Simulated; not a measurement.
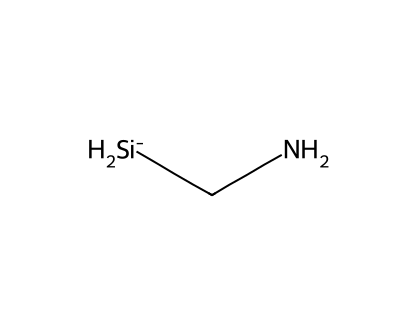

The species has charge −1 and is a spin singlet. The computed structure is the end point of a PBE0-D4/def2-TZVPD optimisation. No frequency run is at hand to confirm it as a minimum. Method: RHF-CCSD(T), frozen core/def2-TZVPPD.

What does the calculation give?

The species is CH6NSi(-) (`NC[SiH2-]`).
- T1 diagnostic: 0.013

The CCSD(T)/def2-TZVPPD run behind this (9 atoms in its input) took 86 s on 2 threads of Arm Neoverse V2. The host was shared with other jobs. The program was a development build.
